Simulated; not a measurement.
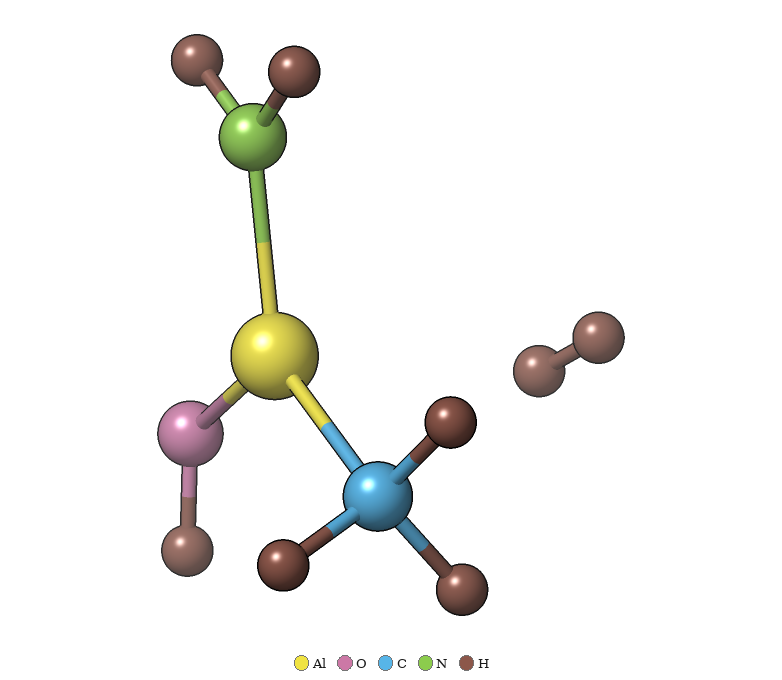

The geometry was computed by an optimisation with PBE0-D4/def2-TZVP. Level of theory: RKS PBE0-D4/def2-TZVP.

Computed properties:

The species is CH8AlNO.
- dipole moment: 1.01 D
- dispersion correction: −15.3 kJ/mol

Time and hardware: a run of the PBE0-D4/def2-TZVP calculation behind this (12 atoms in its input) took 40 s of wall time on 4 threads of Arm Neoverse V2. The host was shared with other jobs. The program was a development build.
